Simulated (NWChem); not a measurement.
## Run report: BSiH₄O₂F, single-point calculation (part 1 of 2)

BSiH₄O₂F, computed with MP2/def2-SVP, RHF (NWChem 7.3.0).

A bond length was changed on purpose from its optimised value.

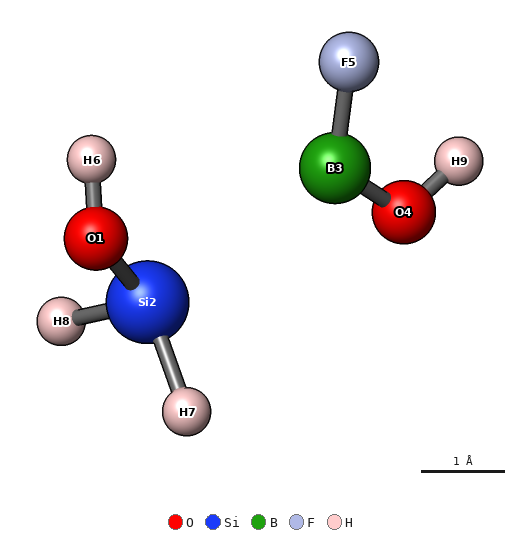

Fig. 1: The structure (ball-and-stick view, seen at a tilt; atoms are numbered from 1 in the order of the input). Sticks are drawn by distance; a stretched bond gets none, so the picture shows separate pieces. Bond lengths as drawn: B–F 1.34 Å, B–O 1.35 Å, H–O 0.96 Å, H–Si 1.48 to 1.49 Å and O–Si 1.65 Å.

## Results in brief

- outcome: converged
- total energy: −565.592067 hartree
- SCF energy: −564.853690 hartree
- correlation energy: −0.738377 hartree
- basis functions: 94
- HOMO of the SCF reference: −8.79 eV
- LUMO of the SCF reference: 2.12 eV
- hardware: 1 thread of AMD EPYC (Zen 5), 32 GiB of memory available, shared host
- wall time: 8.4 s
- peak memory: 0.27 GiB

## The input
```
start bfh4o2si
memory stack 880 mb heap 220 mb global 1100 mb

geometry units angstroms noautosym nocenter noautoz
  O        1.922059       0.333196       2.288557
  Si       1.607159      -0.756704       1.085757
  B       -0.701500       0.194000      -0.670900
  O       -0.968000      -0.381600      -1.859000
  F       -1.488500       1.196900      -0.250400
  H        1.170559       0.781196       2.678457
  H        2.862859      -0.896704       0.307457
  H        1.262859      -2.098504       1.641857
  H       -1.731300      -0.002600      -2.311100
end

basis spherical bse
  * library def2-SVP
end

scf
  thresh 1e-08
  maxiter 80
end

mp2
  freeze core 9
  tight
end

task mp2 energy
```

Launched with:
```bash
nwchem bfh4o2si.nw > bfh4o2si.out
```

## The program's output
```
Northwest Computational Chemistry Package (NWChem) 7.3.0
             --------------------------------------------------------

           Job information
           ---------------

    nwchem branch   = 7.3.0
    use scalapack   = T
    input           = bfh4o2si.nw
    prefix          = bfh4o2si.
    data base       = ./bfh4o2si.db
    status          = startup
    nproc           =        1

           Memory information
           ------------------

    heap     =     28835836 doubles =      220.0 Mbytes
    stack    =    115343361 doubles =      880.0 Mbytes
    global   =    144179200 doubles =     1100.0 Mbytes (distinct from heap & stack)
    total    =    288358397 doubles =     2200.0 Mbytes
    verify   = yes
    hardfail = no

           Directory information
           ---------------------

  0 permanent = .
  0 scratch   = .

                                NWChem Input Module
                                -------------------

 Scaling coordinates for geometry "geometry" by  1.889725989
 (inverse scale =  0.529177249)

                             Geometry "geometry" -> ""
                             -------------------------

 Output coordinates in angstroms (scale by  1.889725989 to convert to a.u.)

  No.       Tag          Charge          X              Y              Z
 ---- ---------------- ---------- -------------- -------------- --------------
    1 O                    8.0000     1.92205900     0.33319600     2.28855700
    2 Si                  14.0000     1.60715900    -0.75670400     1.08575700
    3 B                    5.0000    -0.70150000     0.19400000    -0.67090000
    4 O                    8.0000    -0.96800000    -0.38160000    -1.85900000
    5 F                    9.0000    -1.48850000     1.19690000    -0.25040000
    6 H                    1.0000     1.17055900     0.78119600     2.67845700
    7 H                    1.0000     2.86285900    -0.89670400     0.30745700
    8 H                    1.0000     1.26285900    -2.09850400     1.64185700
    9 H                    1.0000    -1.73130000    -0.00260000    -2.31110000

      Atomic Mass
      -----------

      O                 15.994910
      Si                27.976930
      B                 11.009310
      F                 18.998400
      H                  1.007825

 Effective nuclear repulsion energy (a.u.)     190.6374488452

            Nuclear Dipole moment (a.u.)
            ----------------------------
        X                 Y               Z
 ---------------- ---------------- ----------------
    31.7354440913    -2.7506851490    28.9990263735

            XYZ format geometry
            -------------------
     9
 geometry
 O                     1.92205900     0.33319600     2.28855700
 Si                    1.60715900    -0.75670400     1.08575700
 B                    -0.70150000     0.19400000    -0.67090000
 O                    -0.96800000    -0.38160000    -1.85900000
 F                    -1.48850000     1.19690000    -0.25040000
 H                     1.17055900     0.78119600     2.67845700
 H                     2.86285900    -0.89670400     0.30745700
 H                     1.26285900    -2.09850400     1.64185700
 H                    -1.73130000    -0.00260000    -2.31110000

 ==============================================================================
                                internuclear distances
 ------------------------------------------------------------------------------
       center one      |      center two      | atomic units |  angstroms
 ------------------------------------------------------------------------------
    2 Si               |   1 O                |     3.12450  |     1.65341
    4 O                |   3 B                |     2.54512  |     1.34682
    5 F                |   3 B                |     2.53674  |     1.34239
    6 H                |   1 O                |     1.81008  |     0.95785
    7 H                |   2 Si               |     2.80428  |     1.48396
    8 H                |   2 Si               |     2.82083  |     1.49272
    9 H                |   4 O                |     1.82303  |     0.96471
 ------------------------------------------------------------------------------
                         number of included internuclear distances:          7
 ==============================================================================

 ==============================================================================
                                 internuclear angles
 ------------------------------------------------------------------------------
        center 1       |       center 2       |       center 3       |  degrees
 ------------------------------------------------------------------------------
    2 Si               |   1 O                |   6 H                |   117.07
    1 O                |   2 Si               |   7 H                |   106.41
    1 O                |   2 Si               |   8 H                |   111.44
    7 H                |   2 Si               |   8 H                |   107.80
    4 O                |   3 B                |   5 F                |   118.66
    3 B                |   4 O                |   9 H                |   113.71
 ------------------------------------------------------------------------------
                            number of included internuclear angles:          6
 ==============================================================================

 Summary of "ao basis" -> "" (spherical)
 ------------------------------------------------------------------------------
       Tag                 Description            Shells   Functions and Types
 ---------------- ------------------------------  ------  ---------------------
 *                          def2-SVP                  on all atoms

                      Basis "ao basis" -> "ao basis" (spherical)
                      -----
  [basis functions not shown]

 Summary of "ao basis" -> "ao basis" (spherical)
 ------------------------------------------------------------------------------
       Tag                 Description            Shells   Functions and Types
 ---------------- ------------------------------  ------  ---------------------
 O                          def2-SVP                 6       14   3s2p1d
 Si                         def2-SVP                 8       18   4s3p1d
 B                          def2-SVP                 6       14   3s2p1d
 F                          def2-SVP                 6       14   3s2p1d
 H                          def2-SVP                 3        5   2s1p

                                 NWChem SCF Module
                                 -----------------

  ao basis        = "ao basis"
  functions       =    94
  atoms           =     9
  closed shells   =    24
  open shells     =     0
  charge          =   0.00
  wavefunction    = RHF
  input vectors   = atomic
  output vectors  = ./bfh4o2si.movecs
  use symmetry    = F
  symmetry adapt  = F

 Summary of "ao basis" -> "ao basis" (spherical)
 ------------------------------------------------------------------------------
       Tag                 Description            Shells   Functions and Types
 ---------------- ------------------------------  ------  ---------------------
 O                          def2-SVP                 6       14   3s2p1d
 Si                         def2-SVP                 8       18   4s3p1d
 B                          def2-SVP                 6       14   3s2p1d
 F                          def2-SVP                 6       14   3s2p1d
 H                          def2-SVP                 3        5   2s1p

 Forming initial guess at       0.0s

      Superposition of Atomic Density Guess
      -------------------------------------

 Sum of atomic energies:        -563.91447414

      Non-variational initial energy
      ------------------------------

 Total energy =    -565.115200
 1-e energy   =   -1158.659239
 2-e energy   =     402.906591
 HOMO         =      -0.234719
 LUMO         =      -0.026144

 Starting SCF solution at       0.2s

 ----------------------------------------------
         Quadratically convergent ROHF

 Convergence threshold     :          1.000E-08
 Maximum no. of iterations :           80
 Final Fock-matrix accuracy:          1.000E-10
 ----------------------------------------------

              iter       energy          gnorm     gmax       time
             ----- ------------------- --------- --------- --------
                 1     -564.7390420386  1.38D+00  2.57D-01      0.5
                 2     -564.8403378310  3.62D-01  6.37D-02      1.2
                 3     -564.8536240493  2.45D-02  4.83D-03      2.1
                 4     -564.8536899192  1.54D-04  3.00D-05      3.5
                 5     -564.8536899224  6.00D-09  1.07D-09      6.3

       Final RHF  results
       ------------------

         Total SCF energy =   -564.853689922350
      One-electron energy =  -1161.521810817848
      Two-electron energy =    406.030672050309
 Nuclear repulsion energy =    190.637448845189

        Time for solution =      6.1s

             Final eigenvalues
             -----------------

              1
    1  -68.8170
    2  -26.3027
    3  -20.5937
    4  -20.5619
    5   -7.7369
    6   -6.1778
    7   -4.2889
    8   -4.2879
    9   -4.2876
   10   -1.5954
   11   -1.3764
   12   -1.3296
   13   -0.7938
   14   -0.7611
   15   -0.7565
   16   -0.7020
   17   -0.6877
   18   -0.6292
   19   -0.5876
   20   -0.5591
   21   -0.5569
   22   -0.5525
   23   -0.4650
   24   -0.3230
   25    0.0777
   26    0.1387
   27    0.1399
   28    0.1952
   29    0.2167
   30    0.2431
   31    0.2562
   32    0.2811
   33    0.3149
   34    0.3670

                       ROHF Final Molecular Orbital Analysis
                       -------------------------------------

 Vector   11  Occ=2.000000D+00  E=-1.376384D+00
              MO Center= -1.1D+00, -2.5D-01, -1.8D+00, r^2= 5.7D-01
   Bfn.  Coefficient  Atom+Function         Bfn.  Coefficient  Atom+Function
  ----- ------------  ---------------      ----- ------------  ---------------
    48      0.556597  4 O  s                 47      0.280162  4 O  s
    49      0.281001  4 O  s                 90      0.182279  9 H  s

 Vector   12  Occ=2.000000D+00  E=-1.329560D+00
              MO Center=  1.8D+00,  3.2D-01,  2.3D+00, r^2= 5.4D-01
   Bfn.  Coefficient  Atom+Function         Bfn.  Coefficient  Atom+Function
  ----- ------------  ---------------      ----- ------------  ---------------
     2      0.554343  1 O  s                  3      0.343759  1 O  s
     1      0.281567  1 O  s                 75      0.189240  6 H  s

 Vector   13  Occ=2.000000D+00  E=-7.938229D-01
              MO Center= -1.3D+00,  4.8D-01, -9.9D-01, r^2= 1.9D+00
   Bfn.  Coefficient  Atom+Function         Bfn.  Coefficient  Atom+Function
  ----- ------------  ---------------      ----- ------------  ---------------
    34      0.354089  3 B  s                 65      0.312283  5 F  py
    52      0.294902  4 O  pz                64     -0.217058  5 F  px
    90     -0.213775  9 H  s                 68     -0.178063  5 F  py
    33      0.167747  3 B  s                 66      0.167927  5 F  pz
    50      0.163924  4 O  px                63     -0.156286  5 F  s

 Vector   14  Occ=2.000000D+00  E=-7.611238D-01
              MO Center= -1.1D+00,  3.3D-01, -9.8D-01, r^2= 2.7D+00
   Bfn.  Coefficient  Atom+Function         Bfn.  Coefficient  Atom+Function
  ----- ------------  ---------------      ----- ------------  ---------------
    65      0.289889  5 F  py                50     -0.262850  4 O  px
    52     -0.252168  4 O  pz                90      0.252992  9 H  s
    64     -0.233093  5 F  px                37     -0.217848  3 B  py
    38     -0.182241  3 B  pz                68     -0.160711  5 F  py
```
